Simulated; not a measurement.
Geometry relaxation, with input and output: AuAsI6 (part 1 of 3)

AuAsI6 (R-3m, 8 atoms in the cell), computed with DFT, PBEsol, plane waves, PAW, no spin polarisation.

The structure was built on a prototype by a generator; it need not be a known phase.

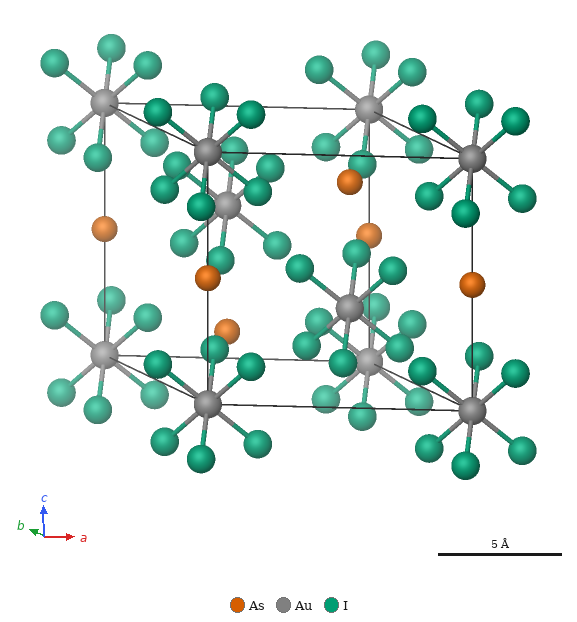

**Figure 1.** The structure as given in the input (ball-and-stick view of the cell 3 times as large as that of the calculation, set on its symmetry axes, seen slightly off an axis).

**Input**
```yaml
crystal:
  lattice:
    - [5.421779, 3.13026557, 3.48992491]
    - [-5.421779, 3.13026557, 3.48992491]
    - [0.0, -6.26053113, 3.48992491]
  atoms:
    - { symbol: As, position: [0.5, 0.5, 0.5] }
    - { symbol: Au, position: [0.0, 0.0, 0.0] }
    - { symbol: I, position: [0.93995012, 0.29182287, 0.29182287] }
    - { symbol: I, position: [0.29182287, 0.93995012, 0.29182287] }
    - { symbol: I, position: [0.29182287, 0.29182287, 0.93995012] }
    - { symbol: I, position: [0.06004988, 0.70817713, 0.70817713] }
    - { symbol: I, position: [0.70817713, 0.06004988, 0.70817713] }
    - { symbol: I, position: [0.70817713, 0.70817713, 0.06004988] }
kpoints:
  mp_grid: { grid: [4, 4, 4] }
hamiltonian:
  xc: pbesol
scf:
  occupations: { method: fermi_dirac, width: 0.03 }
relax:
  f_tol: 0.01
  cell: {}
  max_steps: 120
```

Hardware: 4 threads of Intel Xeon @ 2.50GHz (Skylake/Cascade Lake), 189 GiB of memory available, shared host.

Command:
```bash
dft run input.yaml --threads 4 --pin off --max-ram 4608MiB --backend cpu --events-out ev --progress --plain --runs-dir out
```

**What the program printed**
```
Engine: dft, x86_64-unknown-linux-gnu
Pseudopotentials: kind: paw
Pseudopotential: As, paw, valence charge 15, recommended cutoff 420 eV (normal), As.paw
Pseudopotential: Au, paw, valence charge 19, recommended cutoff 420 eV (normal), Au.paw
Pseudopotential: I, paw, valence charge 17, recommended cutoff 420 eV (normal), I.paw
Functional definition: PBEsol
  exchange = pbesol_x
  correlation = pbesol_c
Crystal: 8 atoms, lattice volume = 355.378 Å³
Basis set: ecut = 420 eV, 6911 PW (Γ), exchange–correlation on 96×96×96 points (8 copies of the dense FFT grid, shifted against one another)
Bands: 82, of which v1, the nominal top of the filled ones, is band 68 counted from 1 (67 counted from 0)
Symmetry: 12 space group operations
Space group: R-3m (ITA 166), of the structure as read, at distance tolerance 7.1e-5 Å
k-points: 13 of 64
Non-local potential: As, projectors of the file, l = 0: 2, l = 1: 2, l = 2: 3, l = 3: 1
Non-local potential: Au, projectors of the file, l = 0: 3, l = 1: 2, l = 2: 2, l = 3: 1
Non-local potential: I, projectors of the file, l = 0: 2, l = 1: 2, l = 2: 2, l = 3: 2
PAW form: soft (Blöchl's): semilocal exchange-correlation on the pseudo side does not see the compensation charge
PAW frozen core: As, regenerated for the run's functional, and the local potential with it (the file was generated under x = pbe(κ = 0.804, μ = 0.2195149727645171), c = pbe(β = 0.06672455060314922))
PAW frozen core: Au, regenerated for the run's functional, and the local potential with it (the file was generated under x = pbe(κ = 0.804, μ = 0.2195149727645171), c = pbe(β = 0.06672455060314922))
PAW frozen core: I, regenerated for the run's functional, and the local potential with it (the file was generated under x = pbe(κ = 0.804, μ = 0.2195149727645171), c = pbe(β = 0.06672455060314922))
PAW one-centre angular grid: As, 590 points (default); XC on 64 Gauss nodes
PAW one-centre angular grid: Au, 590 points (default); XC on 64 Gauss nodes
PAW one-centre angular grid: I, 590 points (default); XC on 64 Gauss nodes
Initial density: superposition of atomic densities (neutral atoms: chi_scale 0, normalization atom), corrected by the library's trained network
Initial wavefunctions: pseudopotential atomic-orbital guess
Functional: x = pbesol(κ = 0.804, μ = 0.12345679012345678), c = pbesol(β = 0.046)
SCF iter   1: F=—  HF=-62409.093567 eV  |F-HF|=—  |Δ(HF+E_count)|=         —  Δρ=7.85e-3  dr2=9.98e-1  ethr=1.77e-3  ⟨swp⟩=8.3  Hψ=4621  notcnv=0  defer=16
preconditioner: auto → LDOS  [metal: Δε(μ)=0.011 eV  Ē_g=9.057 eV  σ=0.030 eV  W_gap=0.09  n_scr=80 (ndim 8)  ℏωp=15.0 eV  f_vac=0.144  D(μ)=10.45/eV (n_scr^D=74)  β→1.0]
SCF iter   2: F=—  HF=-62409.044524 eV  |F-HF|=—  |Δ(HF+E_count)|=   4.90e-2  Δρ=3.35e-3  dr2=5.53e-2  ethr=7.34e-4  ⟨swp⟩=2.1  Hψ=1348  notcnv=0  defer=42
SCF iter   3: F=—  HF=-62409.040710 eV  |F-HF|=—  |Δ(HF+E_count)|=   3.81e-3  Δρ=1.86e-3  dr2=1.84e-2  ethr=4.06e-5  ⟨swp⟩=2.8  Hψ=1577  notcnv=0  defer=43
SCF iter   4: F=—  HF=-62409.038421 eV  |F-HF|=—  |Δ(HF+E_count)|=   2.29e-3  Δρ=3.37e-4  dr2=6.73e-4  ethr=1.35e-5  ⟨swp⟩=2.0  Hψ=1323  notcnv=0  defer=43
SCF iter   5: F=—  HF=-62409.038589 eV  |F-HF|=—  |Δ(HF+E_count)|=   1.68e-4  Δρ=1.27e-4  dr2=1.05e-4  ethr=4.95e-7  ⟨swp⟩=2.1  Hψ=1472  notcnv=0  defer=43
SCF iter   6: F=—  HF=-62409.038577 eV  |F-HF|=—  |Δ(HF+E_count)|=   1.15e-5  Δρ=4.19e-5  dr2=9.62e-6  ethr=7.74e-8  ⟨swp⟩=2.3  Hψ=1626  notcnv=0  defer=43
SCF iter   7: F=—  HF=-62409.038738 eV  |F-HF|=—  |Δ(HF+E_count)|=   1.61e-4  Δρ=1.03e-5  dr2=3.92e-7  ethr=7.07e-9  ⟨swp⟩=2.2  Hψ=1784  notcnv=0  defer=43
SCF iter   8: F=-62409.038738 eV  HF=-62409.038739 eV  |F-HF|=3.74e-8  |Δ(HF+E_count)|=   4.28e-8  Δρ=3.45e-6  dr2=8.30e-8  ethr=7.35e-11  ⟨swp⟩=4.3  Hψ=3352  notcnv=0
SCF 1 converged in 8 iterations: F = -62409.038738 eV  dr2 = 8.30e-8
  greatest PAW one-centre occupation: 1.001 electrons in one spin orbital (limit 2), on the Au atom at site 1 (counted from 0), in its partial waves of l = 0
relax step   1: F+E_penalty+E_count = -62409.03873849 eV  Δ(F+E_penalty+E_count) = +0.000e0 eV  max|allowed force component| = 1.398e-1 eV/Å  Δτ_max = 0.0000 Å  P = -4.260 GPa  Ω = 355.378 Å³  (8 SCF iters, dr2 threshold 1.00e-7 eV, accepted)
Crystal: 8 atoms, lattice volume = 317.608 Å³
Basis set: ecut = 420 eV, 6203 PW (Γ), exchange–correlation on 96×96×96 points (8 copies of the dense FFT grid, shifted against one another)
Initial density: handed on by an earlier stage of this run
Initial wavefunctions: those handed on with the density
iter 1 solved again at ethr=6.33e-4 eV; its pass at ethr=3.10e-3 eV (dr2=8.61e-1 eV) is discarded
SCF iter   1: F=—  HF=-62410.109629 eV  |F-HF|=—  |Δ(HF+E_count)|=         —  Δρ=7.69e-3  dr2=8.57e-1  ethr=6.33e-4  ⟨swp⟩=3.5  Hψ=5003  notcnv=0
preconditioner: auto → LDOS  [metal: Δε(μ)=0.062 eV  Ē_g=9.233 eV  σ=0.030 eV  W_gap=0.39  n_scr=74 (ndim 8)  ℏωp=15.9 eV  f_vac=0.094  D(μ)=10.06/eV (n_scr^D=80)  β→1.0]
SCF iter   2: F=—  HF=-62410.050280 eV  |F-HF|=—  |Δ(HF+E_count)|=   5.93e-2  Δρ=1.93e-3  dr2=2.18e-2  ethr=6.30e-4  ⟨swp⟩=2.6  Hψ=1232  notcnv=0
SCF iter   3: F=—  HF=-62410.051182 eV  |F-HF|=—  |Δ(HF+E_count)|=   9.02e-4  Δρ=1.58e-3  dr2=1.29e-2  ethr=1.60e-5  ⟨swp⟩=2.8  Hψ=2245  notcnv=0  defer=47
SCF iter   4: F=—  HF=-62410.048495 eV  |F-HF|=—  |Δ(HF+E_count)|=   2.69e-3  Δρ=2.80e-4  dr2=5.11e-4  ethr=9.50e-6  ⟨swp⟩=2.0  Hψ=1965  notcnv=0  defer=47
SCF iter   5: F=—  HF=-62410.048600 eV  |F-HF|=—  |Δ(HF+E_count)|=   1.05e-4  Δρ=9.26e-5  dr2=4.67e-5  ethr=3.76e-7  ⟨swp⟩=3.0  Hψ=1967  notcnv=0  defer=47
SCF iter   6: F=—  HF=-62410.048604 eV  |F-HF|=—  |Δ(HF+E_count)|=   4.30e-6  Δρ=2.80e-5  dr2=4.36e-6  ethr=3.44e-8  ⟨swp⟩=2.0  Hψ=1261  notcnv=0  defer=47
SCF iter   7: F=-62410.048604 eV  HF=-62410.048605 eV  |F-HF|=5.27e-7  |Δ(HF+E_count)|=   7.89e-7  Δρ=9.84e-6  dr2=5.44e-7  ethr=5.88e-10  ⟨swp⟩=5.0  Hψ=3654  notcnv=0
SCF 2 converged in 7 iterations: F = -62410.048604 eV  dr2 = 5.44e-7
[... from here on the iterations of each SCF are left out, up to the last one ...]
relax step   2: F+E_penalty+E_count = -62410.04860437 eV  Δ(F+E_penalty+E_count) = -1.010e0 eV  max|allowed force component| = 1.770e-1 eV/Å  Δτ_max = 0.0577 Å  P = -3.483 GPa  Ω = 317.608 Å³  energy of the carried Pulay correction = +4.656e-3 eV  (7 SCF iters, dr2 threshold 8.00e-7 eV, accepted)
Crystal: 8 atoms, lattice volume = 289.071 Å³
Basis set: ecut = 420 eV, 5687 PW (Γ), exchange–correlation on 96×96×96 points (8 copies of the dense FFT grid, shifted against one another)
preconditioner: auto → LDOS  [metal: Δε(μ)=0.049 eV  Ē_g=9.514 eV  σ=0.030 eV  W_gap=0.35  n_scr=74 (ndim 8)  ℏωp=16.6 eV  f_vac=0.064  D(μ)=8.02/eV (n_scr^D=50)  β→1.0]
SCF 3 converged in 7 iterations: F = -62410.779029 eV  dr2 = 1.53e-7
relax step   3: F+E_penalty+E_count = -62410.77902890 eV  Δ(F+E_penalty+E_count) = -7.304e-1 eV  max|allowed force component| = 2.633e-1 eV/Å  Δτ_max = 0.0738 Å  P = -2.066 GPa  Ω = 289.071 Å³  energy of the carried Pulay correction = +8.537e-3 eV  (7 SCF iters, dr2 threshold 8.00e-7 eV, accepted)
Crystal: 8 atoms, lattice volume = 269.811 Å³
Basis set: ecut = 420 eV, 5247 PW (Γ), exchange–correlation on 96×96×96 points (8 copies of the dense FFT grid, shifted against one another)
preconditioner: auto → LDOS  [metal: Δε(μ)=0.014 eV  Ē_g=9.786 eV  σ=0.030 eV  W_gap=0.11  n_scr=62 (ndim 8)  ℏωp=17.2 eV  f_vac=0.052  D(μ)=4.27/eV (n_scr^D=24)  β→1.0]
SCF 4 converged in 6 iterations: F = -62411.110229 eV  dr2 = 2.69e-7
relax step   4: F+E_penalty+E_count = -62411.11022939 eV  Δ(F+E_penalty+E_count) = -3.312e-1 eV  max|allowed force component| = 2.565e-1 eV/Å  Δτ_max = 0.0887 Å  P = +0.254 GPa  Ω = 269.811 Å³  energy of the carried Pulay correction = +1.136e-2 eV  (6 SCF iters, dr2 threshold 8.00e-7 eV, accepted)
Crystal: 8 atoms, lattice volume = 270.283 Å³
preconditioner: auto → LDOS  [metal: Δε(μ)=0.023 eV  Ē_g=9.883 eV  σ=0.030 eV  W_gap=0.19  n_scr=68 (ndim 8)  ℏωp=17.2 eV  f_vac=0.060  D(μ)=6.55/eV (n_scr^D=42)  β→1.0]
SCF 5 converged in 7 iterations: F = -62411.249444 eV  dr2 = 2.22e-7
relax step   5: F+E_penalty+E_count = -62411.24944425 eV  Δ(F+E_penalty+E_count) = -1.392e-1 eV  max|allowed force component| = 1.083e-1 eV/Å  Δτ_max = 0.0705 Å  P = +1.271 GPa  Ω = 270.283 Å³  energy of the carried Pulay correction = +1.129e-2 eV  (7 SCF iters, dr2 threshold 8.00e-7 eV, accepted)
Crystal: 8 atoms, lattice volume = 272.724 Å³
Basis set: ecut = 420 eV, 5343 PW (Γ), exchange–correlation on 96×96×96 points (8 copies of the dense FFT grid, shifted against one another)
preconditioner: auto → LDOS  [metal: Δε(μ)=0.015 eV  Ē_g=9.958 eV  σ=0.030 eV  W_gap=0.12  n_scr=68 (ndim 8)  ℏωp=17.1 eV  f_vac=0.073  D(μ)=5.75/eV (n_scr^D=24)  β→1.0]
SCF 6 converged in 8 iterations: F = -62411.546789 eV  dr2 = 1.69e-7
relax step   6: F+E_penalty+E_count = -62411.54678949 eV  Δ(F+E_penalty+E_count) = -2.973e-1 eV  max|allowed force component| = 2.314e-1 eV/Å  Δτ_max = 0.0915 Å  P = +2.382 GPa  Ω = 272.724 Å³  energy of the carried Pulay correction = +1.092e-2 eV  (8 SCF iters, dr2 threshold 8.00e-7 eV, accepted)
Crystal: 8 atoms, lattice volume = 278.791 Å³
Basis set: ecut = 420 eV, 5427 PW (Γ), exchange–correlation on 96×96×96 points (8 copies of the dense FFT grid, shifted against one another)
preconditioner: auto → LDOS  [metal: Δε(μ)=0.057 eV  Ē_g=10.025 eV  σ=0.030 eV  W_gap=0.42  n_scr=68 (ndim 8)  ℏωp=16.9 eV  f_vac=0.114  D(μ)=5.55/eV (n_scr^D=24)  β→1.0]
SCF 7 converged in 8 iterations: F = -62411.976864 eV  dr2 = 5.47e-8
relax step   7: F+E_penalty+E_count = -62411.97686416 eV  Δ(F+E_penalty+E_count) = -4.301e-1 eV  max|allowed force component| = 3.598e-1 eV/Å  Δτ_max = 0.1301 Å  P = +3.524 GPa  Ω = 278.791 Å³  energy of the carried Pulay correction = +1.002e-2 eV  (8 SCF iters, dr2 threshold 8.00e-7 eV, accepted)
Crystal: 8 atoms, lattice volume = 300.176 Å³
Basis set: ecut = 420 eV, 5847 PW (Γ), exchange–correlation on 96×96×96 points (8 copies of the dense FFT grid, shifted against one another)
preconditioner: auto → LDOS  [metal: Δε(μ)=0.022 eV  Ē_g=9.896 eV  σ=0.030 eV  W_gap=0.18  n_scr=68 (ndim 8)  ℏωp=16.3 eV  f_vac=0.179  D(μ)=9.02/eV (n_scr^D=66)  β→1.0]
SCF 8 converged in 9 iterations: F = -62412.642220 eV  dr2 = 2.55e-7
relax step   8: F+E_penalty+E_count = -62412.64221972 eV  Δ(F+E_penalty+E_count) = -6.654e-1 eV  max|allowed force component| = 3.327e-1 eV/Å  Δτ_max = 0.1023 Å  P = +1.814 GPa  Ω = 300.176 Å³  energy of the carried Pulay correction = +6.986e-3 eV  (9 SCF iters, dr2 threshold 8.00e-7 eV, accepted)
Crystal: 8 atoms, lattice volume = 315.941 Å³
Basis set: ecut = 420 eV, 6219 PW (Γ), exchange–correlation on 96×96×96 points (8 copies of the dense FFT grid, shifted against one another)
preconditioner: auto → LDOS  [metal: Δε(μ)=0.031 eV  Ē_g=9.850 eV  σ=0.030 eV  W_gap=0.24  n_scr=78 (ndim 8)  ℏωp=15.9 eV  f_vac=0.231  D(μ)=4.29/eV (n_scr^D=18)  β→1.0]
SCF 9 converged in 8 iterations: F = -62413.377510 eV  dr2 = 3.26e-7
relax step   9: F+E_penalty+E_count = -62413.37751028 eV  Δ(F+E_penalty+E_count) = -7.353e-1 eV  max|allowed force component| = 4.041e-1 eV/Å  Δτ_max = 0.1284 Å  P = +1.467 GPa  Ω = 315.941 Å³  energy of the carried Pulay correction = +4.873e-3 eV  (8 SCF iters, dr2 threshold 8.00e-7 eV, accepted)
Crystal: 8 atoms, lattice volume = 328.519 Å³
Basis set: ecut = 420 eV, 6441 PW (Γ), exchange–correlation on 96×96×96 points (8 copies of the dense FFT grid, shifted against one another)
preconditioner: auto → LDOS  [metal: Δε(μ)=0.021 eV  Ē_g=9.861 eV  σ=0.030 eV  W_gap=0.17  n_scr=78 (ndim 8)  ℏωp=15.6 eV  f_vac=0.265  D(μ)=4.19/eV (n_scr^D=18)  β→1.0]
SCF 10 converged in 7 iterations: F = -62413.835347 eV  dr2 = 6.65e-7
relax step  10: F+E_penalty+E_count = -62413.83534720 eV  Δ(F+E_penalty+E_count) = -4.578e-1 eV  max|allowed force component| = 5.149e-1 eV/Å  Δτ_max = 0.1455 Å  P = +1.568 GPa  Ω = 328.519 Å³  energy of the carried Pulay correction = +3.258e-3 eV  (7 SCF iters, dr2 threshold 8.00e-7 eV, accepted)
Crystal: 8 atoms, lattice volume = 341.355 Å³
Basis set: ecut = 420 eV, 6643 PW (Γ), exchange–correlation on 96×96×96 points (8 copies of the dense FFT grid, shifted against one another)
preconditioner: auto → LDOS  [insulator: Δε(μ)=0.100 eV  Ē_g=9.675 eV  σ=0.030 eV  W_gap=0.51  n_scr=78 (ndim 8)  ℏωp=15.3 eV  f_vac=0.267  D(μ)=4.63/eV (n_scr^D=18)  ε∞_Penn≈3.5  β→1.0]
SCF 11 converged in 7 iterations: F = -62413.872196 eV  dr2 = 2.83e-7
relax step  11: F+E_penalty+E_count = -62413.87219601 eV  Δ(F+E_penalty+E_count) = -3.685e-2 eV  max|allowed force component| = 3.560e-1 eV/Å  Δτ_max = 0.0602 Å  P = -1.471 GPa  Ω = 341.355 Å³  energy of the carried Pulay correction = +1.670e-3 eV  (7 SCF iters, dr2 threshold 8.00e-7 eV, accepted)
Crystal: 8 atoms, lattice volume = 335.362 Å³
Basis set: ecut = 420 eV, 6585 PW (Γ), exchange–correlation on 96×96×96 points (8 copies of the dense FFT grid, shifted against one another)
preconditioner: auto → LDOS  [insulator: Δε(μ)=0.113 eV  Ē_g=9.746 eV  σ=0.030 eV  W_gap=0.53  n_scr=78 (ndim 8)  ℏωp=15.4 eV  f_vac=0.267  D(μ)=4.64/eV (n_scr^D=18)  ε∞_Penn≈3.5  β→1.0]
SCF 12 converged in 7 iterations: F = -62413.975473 eV  dr2 = 1.04e-7
relax step  12: F+E_penalty+E_count = -62413.97547347 eV  Δ(F+E_penalty+E_count) = -1.033e-1 eV  max|allowed force component| = 2.719e-2 eV/Å  Δτ_max = 0.0328 Å  P = -0.034 GPa  Ω = 335.362 Å³  energy of the carried Pulay correction = +2.404e-3 eV  (7 SCF iters, dr2 threshold 8.00e-7 eV, accepted)
```

The PBEsol relaxation behind this (8 atoms in its input) took 4.7 min on 4 threads of Intel Xeon at 2.5 GHz (Skylake/Cascade Lake). The machine was shared, so the time is rough. The program was a development build.
